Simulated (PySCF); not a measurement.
**C5H6O (2-methylfuran) at 6 levels**

We compute a comparison of 6 runs (HF/STO-3G, HF/3-21G, B3LYP/6-31G*, PBE0/def2-SVP, SVWN5/pcseg-1, B3LYP/6-31+G*) of C5H6O (2-methylfuran). The job is set up through a Python script.

The calculation is run with PySCF 2.14.0.

## (1) The system as given

C5H6O has 12 atoms, charge 0, and is taken as a singlet. As SMILES, `Cc1ccco1`. The shape is that of a PBE0-D4/def2-TZVP optimisation.

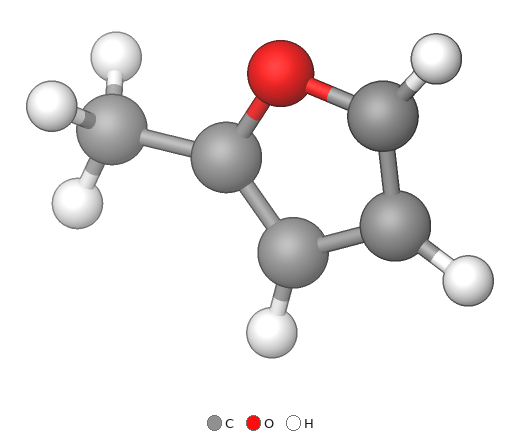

Viewed from a chosen angle; carbon grey, oxygen red, hydrogen white.

## (2) Energy and forces at HF/STO-3G (run 1)

The input, job.py:

```python
import pyscf.grad
from pyscf import gto, scf

mol = gto.M(
    atom='''
C     -0.856802    -0.830724     3.398483
C     -0.191429    -0.183114     0.766095
C      1.473419    -1.154623    -0.922942
C      1.228889     0.311049    -3.174740
C     -0.565217     2.059613    -2.681143
O     -1.446207     1.783901    -0.295175
H     -2.852164    -1.341895     3.565535
H      0.277412    -2.429243     4.030030
H     -0.510037     0.757969     4.673860
H      2.726686    -2.729142    -0.600744
H      2.253876     0.087305    -4.921603
H     -1.392728     3.564590    -3.773405
''',
    basis='sto-3g',
    charge=0,
    verbose=3,
    unit='bohr',
    max_memory=1860,
)

myscf = scf.RHF(mol)
myscf.conv_tol = 1e-10
myscf.kernel()
if not myscf.converged:
    myscf = myscf.newton().run(myscf.mo_coeff, myscf.mo_occ)

e_final = myscf.e_tot
print('E = %.10f Eh' % e_final)
grad = myscf.Gradients().kernel()
dip = myscf.dip_moment()
pop, q = myscf.mulliken_pop()
```

On the command line:

```console
$ OMP_NUM_THREADS=1 python job.py
```

Standard output:

```text
converged SCF energy = -264.337945700799
E = -264.3379457008 Eh
--------------- RHF gradients ---------------
         x                y                z
0 C     0.0071552051     0.0096139148    -0.0333770451
1 C    -0.0229264895     0.0098296615     0.0300222632
2 C     0.0040648189     0.0036692928    -0.0155946256
3 C     0.0077519896    -0.0126755624     0.0075743445
4 C    -0.0150486390     0.0093050265     0.0142747972
5 O     0.0197380654    -0.0162531115    -0.0110981491
6 H    -0.0044552000    -0.0010212209     0.0004708007
7 H     0.0024489483    -0.0030543626     0.0006156216
8 H     0.0006244263     0.0035523571     0.0028834523
9 H     0.0005467913    -0.0013106789     0.0013099353
10 H    -0.0001759691     0.0008845692    -0.0012933624
11 H     0.0002760527    -0.0025398856     0.0042119674
----------------------------------------------
Dipole moment(X, Y, Z, Debye):  0.18239, -0.30386,  0.18838
 ** Mulliken pop  **
pop of  0 C 1s            1.99190
pop of  0 C 2s            1.17651
pop of  0 C 2px           1.02934
pop of  0 C 2py           1.02941
pop of  0 C 2pz           0.96328
pop of  1 C 1s            1.99302
pop of  1 C 2s            1.10073
pop of  1 C 2px           0.96262
pop of  1 C 2py           0.87087
pop of  1 C 2pz           0.94574
pop of  2 C 1s            1.99269
pop of  2 C 2s            1.12576
pop of  2 C 2px           1.02575
pop of  2 C 2py           1.02087
pop of  2 C 2pz           0.94632
pop of  3 C 1s            1.99271
pop of  3 C 2s            1.12790
pop of  3 C 2px           1.01095
pop of  3 C 2py           0.98717
pop of  3 C 2pz           0.98387
pop of  4 C 1s            1.99308
pop of  4 C 2s            1.11434
pop of  4 C 2px           1.01336
pop of  4 C 2py           1.04000
pop of  4 C 2pz           0.79426
pop of  5 O 1s            1.99736
pop of  5 O 2s            1.79862
pop of  5 O 2px           1.63475
pop of  5 O 2py           1.49547
pop of  5 O 2pz           1.28422
pop of  6 H 1s            0.92379
pop of  7 H 1s            0.92363
pop of  8 H 1s            0.92378
pop of  9 H 1s            0.93464
pop of  10 H 1s           0.93073
pop of  11 H 1s           0.92059
 ** Mulliken atomic charges  **
charge of    0C =     -0.19043
charge of    1C =      0.12702
charge of    2C =     -0.11137
charge of    3C =     -0.10260
charge of    4C =      0.04496
charge of    5O =     -0.21042
charge of    6H =      0.07621
charge of    7H =      0.07637
charge of    8H =      0.07622
charge of    9H =      0.06536
charge of   10H =      0.06927
charge of   11H =      0.07941
```

Run time: 2.3 s. Hardware: 1 thread of Intel Xeon Platinum 8375C at 2.90GHz (Ice Lake), shared host; peak memory 0.12 GiB.

## (3) Energy and gradient at HF/3-21G (run 2)

The input, geometry.xyz:

```xyz
12

C     -0.453400    -0.439600     1.798400
C     -0.101300    -0.096900     0.405400
C      0.779700    -0.611000    -0.488400
C      0.650300     0.164600    -1.680000
C     -0.299100     1.089900    -1.418800
O     -0.765300     0.944000    -0.156200
H     -1.509300    -0.710100     1.886800
H      0.146800    -1.285500     2.132600
H     -0.269900     0.401100     2.473300
H      1.442900    -1.444200    -0.317900
H      1.192700     0.046200    -2.604400
H     -0.737000     1.886300    -1.996800
```

The input, job.py:

```python
# Cc1ccco1
from pyscf import gto

system = gto.Mole()
system.atom = 'geometry.xyz'
system.charge = 0
system.verbose = 4
system.max_memory = 1860
system.spin = 0
system.basis = '3-21g'
system.build()

mf = system.RHF()
mf.conv_tol = 1e-10
mf.kernel()
if not mf.converged:
    mf = mf.newton().run(mf.mo_coeff, mf.mo_occ)

e_tot = mf.e_tot
print('Final energy', e_tot)
grad = mf.nuc_grad_method().kernel()
mf.analyze()
```

On the command line:

```console
$ OMP_NUM_THREADS=1 python job.py
```

Standard output:

```text
PySCF version 2.14.0

[... 85 lines left out ...]
Nuclear Repulsion Energy =             223.677069330571157
[... 8 lines left out ...]
MO #3   energy= -11.2290088644897  occ= 2
[... 6 lines left out ...]
MO #10  energy= -0.936112663537332 occ= 2
[... 6 lines left out ...]
MO #17  energy= -0.560820375226969 occ= 2
[... 6 lines left out ...]
MO #24  energy= 0.254297169181676  occ= 0
[... 6 lines left out ...]
MO #31  energy= 0.407411880222369  occ= 0
[... 6 lines left out ...]
MO #38  energy= 0.945986250090884  occ= 0
[... 6 lines left out ...]
MO #45  energy= 1.10563960346003   occ= 0
[... 6 lines left out ...]
MO #52  energy= 1.33715219300981   occ= 0
[... 6 lines left out ...]
MO #59  energy= 1.8430663323126    occ= 0
[... 6 lines left out ...]
MO #66  energy= 3.63579410062102   occ= 0
[... 42 lines left out ...]
pop of  4 C 2py           1.09749
pop of  4 C 2pz           0.80758
pop of  4 C 3px           0.00826
pop of  4 C 3py           0.00504
pop of  4 C 3pz           0.01038
pop of  5 O 1s            1.99975
pop of  5 O 2s            1.59239
pop of  5 O 3s            0.00166
pop of  5 O 2px           1.71297
pop of  5 O 2py           1.58945
pop of  5 O 2pz           1.41875
pop of  5 O 3px           0.00208
pop of  5 O 3py           0.00190
pop of  5 O 3pz           0.00204
pop of  6 H 1s            0.88207
pop of  6 H 2s            0.00989
pop of  7 H 1s            0.88709
pop of  7 H 2s            0.00934
pop of  8 H 1s            0.88204
pop of  8 H 2s            0.00989
pop of  9 H 1s            0.87608
pop of  9 H 2s            0.01132
pop of  10 H 1s           0.87217
pop of  10 H 2s           0.01164
pop of  11 H 1s           0.86230
pop of  11 H 2s           0.01380
 ** Mulliken atomic charges  **
charge of    0C =     -0.26412
charge of    1C =      0.19334
charge of    2C =     -0.18576
charge of    3C =     -0.16465
charge of    4C =      0.06980
charge of    5O =     -0.32099
charge of    6H =      0.10804
charge of    7H =      0.10357
charge of    8H =      0.10807
charge of    9H =      0.11260
charge of   10H =      0.11619
charge of   11H =      0.12389
Dipole moment(X, Y, Z, Debye):  0.52067, -0.60737,  0.04572
```

It took 2.9 s on 1 thread of Intel Xeon Platinum 8375C at 2.90GHz (Ice Lake), shared host; peak memory 0.14 GiB.

Runs 3 to 4 aren't shown in full; the table further down has their settings and results.

## (4) Energy and gradient at SVWN5/pcseg-1 (run 5)

The input, calc.py:

```python
import pyscf.grad
from pyscf import gto, dft

mol = gto.M(
    atom='''
C   -0.453400  -0.439600   1.798400
C   -0.101300  -0.096900   0.405400
C    0.779700  -0.611000  -0.488400
C    0.650300   0.164600  -1.680000
C   -0.299100   1.089900  -1.418800
O   -0.765300   0.944000  -0.156200
H   -1.509300  -0.710100   1.886800
H    0.146800  -1.285500   2.132600
H   -0.269900   0.401100   2.473300
H    1.442900  -1.444200  -0.317900
H    1.192700   0.046200  -2.604400
H   -0.737000   1.886300  -1.996800
''',
    max_memory=1860,
    charge=0,
    basis='pcseg-1',
    verbose=3,
)

mf = dft.RKS(mol, xc='svwn')
mf.conv_tol = 1e-10
mf.grids.level = 5
mf.kernel()
if not mf.converged:
    mf = mf.newton().run(mf.mo_coeff, mf.mo_occ)

e_final = mf.e_tot
print('E(%s) = %.9f' % ('SVWN5', e_final))
grad = mf.Gradients().kernel()
dip = mf.dip_moment()
pop, q = mf.mulliken_pop()
```

On the command line:

```console
$ OMP_NUM_THREADS=1 python calc.py
```

Standard output:

```text
converged SCF energy = -266.972384265385
[... 9 lines left out ...]
Dipole moment(X, Y, Z, Debye):  0.23950, -0.44303,  0.33009
[... 88 lines left out ...]
pop of  6 H 2py           0.00402
pop of  6 H 2pz           0.00311
pop of  7 H 1s            0.73127
pop of  7 H 2s            0.10802
pop of  7 H 2px           0.00552
pop of  7 H 2py           0.00761
pop of  7 H 2pz           0.00375
pop of  8 H 1s            0.72792
pop of  8 H 2s            0.09818
pop of  8 H 2px           0.00380
pop of  8 H 2py           0.00747
pop of  8 H 2pz           0.00569
pop of  9 H 1s            0.74015
pop of  9 H 2s            0.16045
pop of  9 H 2px           0.00652
pop of  9 H 2py           0.00805
pop of  9 H 2pz           0.00283
pop of  10 H 1s           0.73868
pop of  10 H 2s           0.14526
pop of  10 H 2px          0.00545
pop of  10 H 2py          0.00326
pop of  10 H 2pz          0.00875
pop of  11 H 1s           0.74057
pop of  11 H 2s           0.13825
pop of  11 H 2px          0.00466
pop of  11 H 2py          0.00798
pop of  11 H 2pz          0.00470
 ** Mulliken atomic charges  **
charge of    0C =     -0.18494
charge of    1C =     -0.01238
charge of    2C =     -0.16241
charge of    3C =     -0.15400
charge of    4C =      0.10484
charge of    5O =     -0.33330
charge of    6H =      0.15698
charge of    7H =      0.14382
charge of    8H =      0.15693
charge of    9H =      0.08201
charge of   10H =      0.09861
charge of   11H =      0.10384
```

Run time: 34 s. Hardware: 1 thread of Intel Xeon Platinum 8375C at 2.90GHz (Ice Lake), shared host; peak memory 0.67 GiB.

## (5) Energy and gradient at B3LYP/6-31+G(d) (spherical functions) (run 6)

The input, input.xyz:

```xyz
12
C5H6O
C     -0.453400    -0.439600     1.798400
C     -0.101300    -0.096900     0.405400
C      0.779700    -0.611000    -0.488400
C      0.650300     0.164600    -1.680000
C     -0.299100     1.089900    -1.418800
O     -0.765300     0.944000    -0.156200
H     -1.509300    -0.710100     1.886800
H      0.146800    -1.285500     2.132600
H     -0.269900     0.401100     2.473300
H      1.442900    -1.444200    -0.317900
H      1.192700     0.046200    -2.604400
H     -0.737000     1.886300    -1.996800
```

The input, input.py:

```python
from pyscf import gto, dft

molecule = gto.M(
    atom='input.xyz',
    verbose=4,
    max_memory=1860,
    spin=0,
    basis='6-31+g*',
)

myscf = dft.RKS(molecule, xc='b3lyp')
myscf.conv_tol = 1e-10
myscf.grids.level = 5
myscf.kernel()
if not myscf.converged:
    myscf = myscf.newton().run(myscf.mo_coeff, myscf.mo_occ)

e_tot = myscf.e_tot
print(f'total energy: {e_tot:.8f} hartree')
grad = myscf.nuc_grad_method().kernel()
dip = myscf.dip_moment()
pop, q = myscf.mulliken_pop()
```

On the command line:

```console
$ OMP_NUM_THREADS=1 python input.py
```

Standard output:

```text
PySCF version 2.14.0

[... 82 lines left out ...]
converged SCF energy = -269.349764146455
total energy: -269.34976415 hartree
[... 12 lines left out ...]
Dipole moment(X, Y, Z, Debye):  0.34216, -0.50274,  0.22585
[... 94 lines left out ...]
pop of  5 O 4s           -0.03759
pop of  5 O 2px           1.03399
pop of  5 O 2py           0.98185
pop of  5 O 2pz           0.91220
pop of  5 O 3px           0.57212
pop of  5 O 3py           0.52066
pop of  5 O 3pz           0.43286
pop of  5 O 4px          -0.00687
pop of  5 O 4py          -0.00931
pop of  5 O 4pz          -0.04388
pop of  5 O 3dxy          0.00685
pop of  5 O 3dyz          0.00597
pop of  5 O 3dz^2         0.00897
pop of  5 O 3dxz          0.00913
pop of  5 O 3dx2-y2       0.00652
pop of  6 H 1s            0.52639
pop of  6 H 2s            0.25266
pop of  7 H 1s            0.52817
pop of  7 H 2s            0.25869
pop of  8 H 1s            0.52638
pop of  8 H 2s            0.25269
pop of  9 H 1s            0.52977
pop of  9 H 2s            0.28768
pop of  10 H 1s           0.52923
pop of  10 H 2s           0.28415
pop of  11 H 1s           0.52993
pop of  11 H 2s           0.28171
 ** Mulliken atomic charges  **
charge of    0C =     -0.95286
charge of    1C =      0.24544
charge of    2C =      0.02175
charge of    3C =     -0.25057
charge of    4C =     -0.01150
charge of    5O =     -0.26482
charge of    6H =      0.22095
charge of    7H =      0.21314
charge of    8H =      0.22093
charge of    9H =      0.18256
charge of   10H =      0.18662
charge of   11H =      0.18837
```

It took 57 s on 1 thread of Intel Xeon Platinum 8375C at 2.90GHz (Ice Lake), shared host; peak memory 1.3 GiB.

## (6) Overview of the runs

| run | level | Cartesian functions | integration grid | energy (Eh) | dipole moment (D) | HOMO energy (eV) | LUMO energy (eV) | wall time |
| --- | --- | --- | --- | --- | --- | --- | --- | --- |
| 1 | HF/STO-3G | no | – | -264.337946 | 0.40 | -6.85 | 8.01 | 2.3 s |
| 2 | HF/3-21G | no | – | -266.175014 | 0.80 | -8.46 | 4.78 | 2.9 s |
| 3 | B3LYP/6-31G* (Cartesian functions) | yes | 5 | -269.343075 | 0.52 | -5.78 | 0.73 | 41 s |
| 4 | PBE0/def2-SVP | no | 5 | -268.839232 | 0.55 | -6.29 | 0.63 | 42 s |
| 5 | SVWN5/pcseg-1 | no | 5 | -266.972384 | 0.60 | -5.51 | -0.67 | 34 s |
| 6 | B3LYP/6-31+G* (spherical functions) | no | 5 | -269.349764 | 0.65 | -6.09 | 0.21 | 57 s |

## (7) Outcome

| quantity | value |
| --- | --- |
| run 6: total energy | -269.34976 Eh |
| run 6: dipole moment | 0.65 D |
| run 6: HOMO energy | -6.09 eV |
| run 6: LUMO energy | 0.21 eV |
| run 6: HOMO–LUMO gap | 6.30 eV |
| run 6: largest force on an atom | 0.704 eV/Å |

What this shows: The dipole moment (its size) runs from 0.40 D (HF/STO-3G) to 0.80 D (HF/3-21G). The HOMO–LUMO gap runs from 4.84 eV (SVWN5/pcseg-1) to 14.86 eV (HF/STO-3G). The two ends differ in method and basis. Totals of different functionals can't be ranked against each other. In run 1 the basis is minimal, so the values are rough. All runs together took 3 min, the longest 57 s.
